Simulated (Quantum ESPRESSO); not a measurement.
# puckered GeSe, 1 layer, stepped through biaxial strain, part 2 of 8

Aim: how the results for puckered GeSe, 1 layer change with biaxial strain.

Quantum ESPRESSO 7.5; plane-wave DFT, PBE, GBRV ultrasoft pseudopotentials.

So far. Step 2 (Variable-cell relaxation of the reference):  The last row is no step: it is a fresh SCF in the final cell with a new plane-wave basis, -0 meV from the row before.

### 3. Relaxation with pw.x, -4 %

The input, m0.relax.in:

```
&control
  prefix = 'm0.relax'
  outdir = './out'
  pseudo_dir = './pseudo'
  nstep = 40
  forc_conv_thr = 0.0003
  calculation = 'relax'
  tstress = .true.
/
&system
  ibrav = 0
  nat = 4
  ntyp = 2
  ecutwfc = 50
  ecutrho = 250
  occupations = 'smearing'
  smearing = 'fd'
  degauss = 0.002
/
&electrons
  conv_thr = 1e-09
  mixing_beta = 0.4
  electron_maxstep = 120
  mixing_mode = 'plain'
/
&ions
/
ATOMIC_SPECIES
  Ge  72.6300  ge_pbe_v1.4.uspp.F.UPF
  Se  78.9710  se_pbe_v1.uspp.F.UPF
CELL_PARAMETERS angstrom
  4.11531745056000 0.00000000000000 0.00000000000000
  0.00000000000000 3.81248989920000 0.00000000000000
  0.00000000000000 0.00000000000000 17.59600000000000
ATOMIC_POSITIONS crystal
  Ge  0.043850895600 0.000000000000 0.431073223400
  Se  0.456149104400 0.500000000000 0.426184192800
  Se  0.956149104400 0.000000000000 0.573815807200
  Ge  0.543850895600 0.500000000000 0.568926776600
K_POINTS automatic
  8 8 1 0 0 0
```

On the command line:

```sh
> OMP_NUM_THREADS=1 mpirun -n 4 pw.x -nk 4 -in m0.relax.in > m0.relax.out
```

What it wrote:

```text
[banner, memory and clock lines left out]
Program PWSCF v.7.5 starts
[citation notice left out]

[...]
Message from routine setup:
[...]
bravais-lattice index     =            0
     lattice parameter (alat)  =       7.7768  a.u.
     unit-cell volume          =    1863.0418 (a.u.)^3
     number of atoms/cell      =            4
     number of atomic types    =            2
     number of electrons       =        40.00
     number of Kohn-Sham states=           24
     kinetic-energy cutoff     =      50.0000  Ry
     charge density cutoff     =     250.0000  Ry
     scf convergence threshold =      1.0E-09
     mixing beta               =       0.4000
     number of iterations used =            8  plain     mixing
     energy convergence thresh.=      1.0E-04
     force convergence thresh. =      3.0E-04
     Exchange-correlation= SLA  PW   PBE  PBE
                           (   1   4   3   4   0   0   0)
     nstep                     =           40

[...]
PseudoPot. # 1 for Ge read from file:
     ./pseudo/ge_pbe_v1.4.uspp.F.UPF
     Pseudo is Ultrasoft + core correction, Zval = 14.0
     Generated by new atomic code, or converted to UPF format
     Using radial grid of  873 points,  6 beta functions with:
                l(1) =   0
                l(2) =   0
                l(3) =   1
                l(4) =   1
                l(5) =   2
                l(6) =   2
     Q(r) pseudized with  8 coefficients,  rinner =    1.400   1.400   1.400
                                                       1.400   1.400

     PseudoPot. # 2 for Se read from file:
     ./pseudo/se_pbe_v1.uspp.F.UPF
     Pseudo is Ultrasoft + core correction, Zval =  6.0
     Generated by new atomic code, or converted to UPF format
     Using radial grid of  877 points,  6 beta functions with:
                l(1) =   0
                l(2) =   0
                l(3) =   1
                l(4) =   1
                l(5) =   2
                l(6) =   2
     Q(r) pseudized with  8 coefficients,  rinner =    1.300   1.300   1.300
                                                       1.300   1.300

     atomic species   valence    mass     pseudopotential
     Ge               14.00    72.63000     Ge( 1.00)
     Se                6.00    78.97100     Se( 1.00)

      4 Sym. Ops. (no inversion) found ( 2 have fractional translation)

[...]
number of k points=    25  Fermi-Dirac smearing, width (Ry)=  0.0020
[...]
Dense  grid:   124357 G-vectors     FFT dimensions: (  40,  40, 180)

     Smooth grid:    88995 G-vectors     FFT dimensions: (  36,  36, 150)

     Initial potential from superposition of free atoms

     starting charge      39.9981, renormalised to      40.0000

     negative rho (up, down):  2.058E-04 0.000E+00
     Starting wfcs are   26 randomized atomic wfcs

     per-process dynamical memory:   110.4 Mb

     Self-consistent Calculation

     iteration #  1     ecut=    50.00 Ry     beta= 0.40
     Davidson diagonalization with overlap
     ethr =  1.00E-02,  avg # of iterations =  2.4

     Threshold (ethr) on eigenvalues was too large:
     Diagonalizing with lowered threshold

     Davidson diagonalization with overlap
     ethr =  1.59E-04,  avg # of iterations =  3.0

     negative rho (up, down):  2.173E-04 0.000E+00

     total energy              =    -514.54563112 Ry
     estimated scf accuracy    <       0.06297090 Ry

     iteration #  2     ecut=    50.00 Ry     beta= 0.40
[...]
negative rho (up, down):  2.627E-04 0.000E+00

[...]
total energy              =    -514.55353187 Ry
     estimated scf accuracy    <       0.00843913 Ry

     iteration #  3     ecut=    50.00 Ry     beta= 0.40
[...]
negative rho (up, down):  3.181E-04 0.000E+00

[...]
total energy              =    -514.55366022 Ry
     estimated scf accuracy    <       0.00212642 Ry

     iteration #  4     ecut=    50.00 Ry     beta= 0.40
[...]
negative rho (up, down):  3.363E-04 0.000E+00

[...]
total energy              =    -514.55382277 Ry
     estimated scf accuracy    <       0.00005746 Ry

     iteration #  5     ecut=    50.00 Ry     beta= 0.40
[...]
negative rho (up, down):  3.468E-04 0.000E+00

[...]
total energy              =    -514.55387480 Ry
     estimated scf accuracy    <       0.00001063 Ry

     iteration #  6     ecut=    50.00 Ry     beta= 0.40
[...]
negative rho (up, down):  3.544E-04 0.000E+00

[...]
total energy              =    -514.55387677 Ry
     estimated scf accuracy    <       0.00000063 Ry

     iteration #  7     ecut=    50.00 Ry     beta= 0.40
[...]
negative rho (up, down):  3.589E-04 0.000E+00

[...]
total energy              =    -514.55387706 Ry
     estimated scf accuracy    <       0.00000014 Ry

     iteration #  8     ecut=    50.00 Ry     beta= 0.40
[...]
negative rho (up, down):  3.618E-04 0.000E+00

[...]
total energy              =    -514.55387710 Ry
     estimated scf accuracy    <       0.00000002 Ry

     iteration #  9     ecut=    50.00 Ry     beta= 0.40
[...]
negative rho (up, down):  3.637E-04 0.000E+00

[...]
total energy              =    -514.55387712 Ry
     estimated scf accuracy    <          2.0E-09 Ry

     iteration # 10     ecut=    50.00 Ry     beta= 0.40
[...]
negative rho (up, down):  3.666E-04 0.000E+00

[...]
End of self-consistent calculation

          k = 0.0000 0.0000 0.0000 ( 11103 PWs)   bands (ev):

   -25.0050 -24.9918 -24.9913 -24.9896 -24.9774 -24.9697 -24.9625 -24.9585
   -24.9576 -24.9508 -15.1257 -13.6529  -7.6597  -6.2976  -4.6115  -4.2150
    -3.9300  -2.5984  -2.5548  -1.2823   1.0195   2.2061   3.2166   3.2941

          k = 0.0000 0.1349 0.0000 ( 11108 PWs)   bands (ev):

   -25.0037 -24.9922 -24.9911 -24.9902 -24.9770 -24.9699 -24.9629 -24.9593
   -24.9568 -24.9505 -15.0113 -13.5906  -7.9855  -6.5745  -4.7249  -4.1764
    -3.7711  -2.7435  -2.0543  -1.2960   0.9929   2.7854   3.0562   3.4178

[...]
the Fermi energy is     0.3583 ev

!    total energy              =    -514.55387711 Ry
     estimated scf accuracy    <          9.3E-11 Ry
     smearing contrib. (-TS)   =      -0.00000000 Ry
     internal energy E=F+TS    =    -514.55387711 Ry

     The total energy is F=E-TS. E is the sum of the following terms:
     one-electron contribution =   -1357.59188918 Ry
     hartree contribution      =     699.05972992 Ry
     xc contribution           =    -175.93109974 Ry
     ewald contribution        =     319.90938189 Ry

     convergence has been achieved in  10 iterations

     negative rho (up, down):  3.666E-04 0.000E+00

     Forces acting on atoms (cartesian axes, Ry/au):

     atom    1 type  1   force =    -0.01492382   -0.00000000   -0.00589666
     atom    2 type  2   force =     0.01492382    0.00000000   -0.00836059
     atom    3 type  2   force =     0.01492382    0.00000000    0.00836059
     atom    4 type  1   force =    -0.01492382    0.00000000    0.00589666

     Total force =     0.033170     Total SCF correction =     0.000038

     Computing stress (Cartesian axis) and pressure

     negative rho (up, down):  3.666E-04 0.000E+00
          total   stress  (Ry/bohr**3)                   (kbar)     P=       16.75
   0.00014576   0.00000000   0.00000000           21.44        0.00        0.00
   0.00000000   0.00016053   0.00000000            0.00       23.61        0.00
   0.00000000   0.00000000   0.00003539            0.00        0.00        5.21

     BFGS Geometry Optimization
     Energy error            =      1.1E-03 Ry
     Gradient error          =      1.5E-02 Ry/Bohr

     number of scf cycles    =   1
     number of bfgs steps    =   0

     energy             new  =    -514.5538771105 Ry

     new trust radius        =       0.0171061345 bohr
     new conv_thr            =       0.0000000010 Ry

ATOMIC_POSITIONS (crystal)
Ge               0.0419318832       -0.0000000000        0.4308958890
Se               0.4580681168        0.5000000000        0.4259327588
Se               0.9580681168        0.0000000000        0.5740672412
Ge               0.5419318832        0.5000000000        0.5691041110

[...]
NEW-OLD atomic charge density approx. for the potential

     negative rho (up, down):  3.649E-04 0.000E+00

     per-process dynamical memory:   115.7 Mb

[...]
!    total energy              =    -514.55486974 Ry
[...]
Total force =     0.026785     Total SCF correction =     0.000117
[...]
number of bfgs steps    =   1
[...]
energy             new  =    -514.5548697380 Ry
[...]
WARNING: bfgs curvature condition failed, Theta= 0.991
     new trust radius        =       0.0188167480 bohr
[...]
!    total energy              =    -514.55571406 Ry
[...]
Total force =     0.020158     Total SCF correction =     0.000015
[...]
number of bfgs steps    =   2
[...]
energy             new  =    -514.5557140613 Ry
[...]
new trust radius        =       0.0282251220 bohr
[...]
!    total energy              =    -514.55655153 Ry
[...]
Total force =     0.011592     Total SCF correction =     0.000013
[...]
number of bfgs steps    =   3
[...]
energy             new  =    -514.5565515299 Ry
[...]
new trust radius        =       0.0374477401 bohr
[...]
!    total energy              =    -514.55700634 Ry
[...]
Total force =     0.005218     Total SCF correction =     0.000030
[...]
number of bfgs steps    =   4
[...]
energy             new  =    -514.5570063351 Ry
[...]
new trust radius        =       0.0083161721 bohr
[...]
!    total energy              =    -514.55704842 Ry
[...]
Total force =     0.005122     Total SCF correction =     0.000036
[...]
number of bfgs steps    =   5
[...]
energy             new  =    -514.5570484165 Ry
[...]
new trust radius        =       0.0091477893 bohr
[...]
!    total energy              =    -514.55709708 Ry
[...]
Total force =     0.004928     Total SCF correction =     0.000023
[...]
number of bfgs steps    =   6
[...]
energy             new  =    -514.5570970845 Ry
[...]
new trust radius        =       0.0137216840 bohr
[...]
!    total energy              =    -514.55716054 Ry
[...]
Total force =     0.004406     Total SCF correction =     0.000003
[...]
number of bfgs steps    =   7
[...]
energy             new  =    -514.5571605366 Ry
[...]
new trust radius        =       0.0205825260 bohr
[...]
Self-consistent Calculation

     iteration #  1     ecut=    50.00 Ry     beta= 0.40
     Davidson diagonalization with overlap
     ethr =  1.00E-06,  avg # of iterations =  4.2

     Threshold (ethr) on eigenvalues was too large:
     Diagonalizing with lowered threshold

     Davidson diagonalization with overlap
     ethr =  1.66E-08,  avg # of iterations =  5.2

     negative rho (up, down):  3.683E-04 0.000E+00

     total energy              =    -514.55722795 Ry
     estimated scf accuracy    <       0.00000712 Ry

[...]
iteration #  8     ecut=    50.00 Ry     beta= 0.40
[...]
negative rho (up, down):  3.670E-04 0.000E+00

[...]
End of self-consistent calculation

          k = 0.0000 0.0000 0.0000 ( 11103 PWs)   bands (ev):

   -25.0454 -25.0338 -25.0333 -25.0315 -25.0269 -25.0196 -25.0146 -25.0124
   -25.0106 -25.0050 -14.9060 -13.4933  -7.5398  -6.4316  -4.4214  -4.2838
    -3.6493  -2.7685  -2.2976  -1.4321   1.0832   2.7131   3.2580   3.7691

          k = 0.0000 0.1349 0.0000 ( 11108 PWs)   bands (ev):

   -25.0441 -25.0340 -25.0330 -25.0321 -25.0264 -25.0197 -25.0150 -25.0116
   -25.0113 -25.0048 -14.7947 -13.4341  -7.8482  -6.6728  -4.5291  -4.1684
    -3.5520  -2.7385  -1.9660  -1.4460   1.0544   3.1916   3.2265   3.4132

[...]
the Fermi energy is     0.2828 ev

!    total energy              =    -514.55722877 Ry
     estimated scf accuracy    <          7.7E-13 Ry
     smearing contrib. (-TS)   =      -0.00000001 Ry
     internal energy E=F+TS    =    -514.55722875 Ry

     The total energy is F=E-TS. E is the sum of the following terms:
     one-electron contribution =   -1352.63351201 Ry
     hartree contribution      =     696.57963120 Ry
     xc contribution           =    -175.87322705 Ry
     ewald contribution        =     317.36987911 Ry

     convergence has been achieved in   8 iterations

     negative rho (up, down):  3.670E-04 0.000E+00

     Forces acting on atoms (cartesian axes, Ry/au):

     atom    1 type  1   force =     0.00126312   -0.00000000    0.00139542
     atom    2 type  2   force =    -0.00126312    0.00000000   -0.00116095
     atom    3 type  2   force =    -0.00126312    0.00000000    0.00116095
     atom    4 type  1   force =     0.00126312    0.00000000   -0.00139542

     Total force =     0.003602     Total SCF correction =     0.000003

     Computing stress (Cartesian axis) and pressure

     negative rho (up, down):  3.670E-04 0.000E+00
          total   stress  (Ry/bohr**3)                   (kbar)     P=       10.36
   0.00008067   0.00000000   0.00000000           11.87        0.00        0.00
   0.00000000   0.00013189   0.00000000            0.00
```

Elapsed: 9.7 min, on 4 MPI ranks of Arm Neoverse V1, shared host; peak memory 0.92 GiB; 39 min of CPU time.

Relaxation path:

```
step  energy less that of the first step (eV)  largest force (eV/Å)
   1                                   0.0000                0.4398
   2                                  -0.0135                0.3591
   3                                  -0.0250                0.2747
   4                                  -0.0364                0.1615
   5                                  -0.0426                0.0883
   6                                  -0.0431                0.0915
   7                                  -0.0438                0.0878
   8                                  -0.0447                0.0744
   9                                  -0.0456                0.0484
  10                                  -0.0461                0.0513
  11                                  -0.0464                0.0495
  12                                  -0.0467                0.0398
  13                                  -0.0468                0.0274
  14                                  -0.0469                0.0105
  15                                  -0.0470                0.0023
```

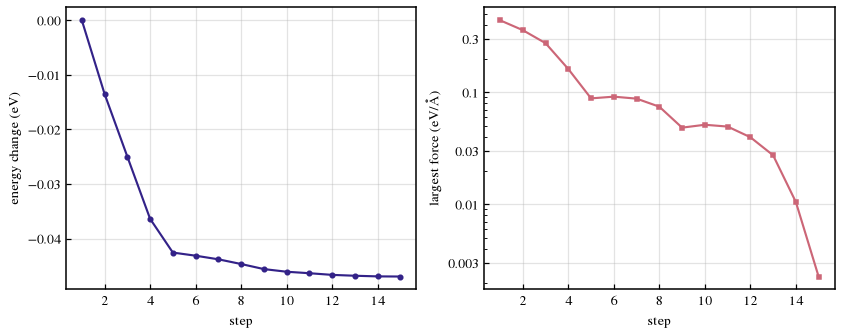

Energy and largest force along the relaxation.

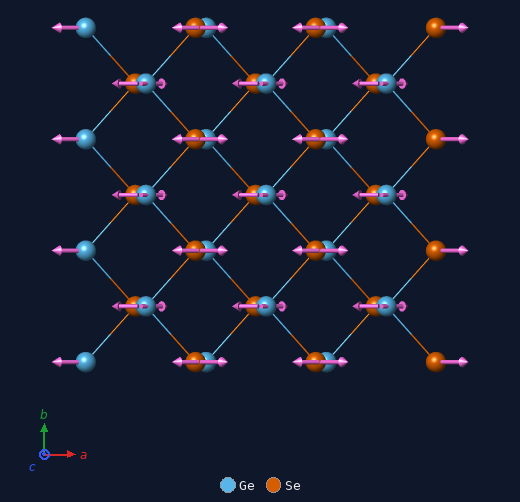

Displacements in the relaxation, exaggerated; the longest in the cell stands for 0.08 Å. 3×3×1 cells are drawn. Some periodic images of atoms are drawn too.

The atoms that moved most (Å):

```
atom      dx     dy      dz  length
 Se3   0.055  0.000   0.056   0.079
 Se2   0.055  0.000  -0.056   0.079
 Ge4  -0.055  0.000  -0.024   0.060
 Ge1  -0.055  0.000   0.024   0.060
```

The relaxation lowers the energy by 12 meV an atom.

This step gave:

| Property | Result |
| --- | --- |
| free energy | -7000.9091 eV |
| Fermi energy | 0.3008 eV |

[end of part 2 of 8]

[Logs are printed without paths, hosts, clocks, repeated set-up lines and the standing remarks that a program may print on its own settings, such as how far it seeks lower states.]

[Hosts, paths, dates, database ids (printed as entryN), source tags and the programs' standing remarks are cut or masked in the printed files.]

[Maps of the electrostatic potential energy from the unnamed code leave out the sawtooth potential of an applied field or a dipole correction, so their vacuum need not be flat; planar profiles and work functions include it.]
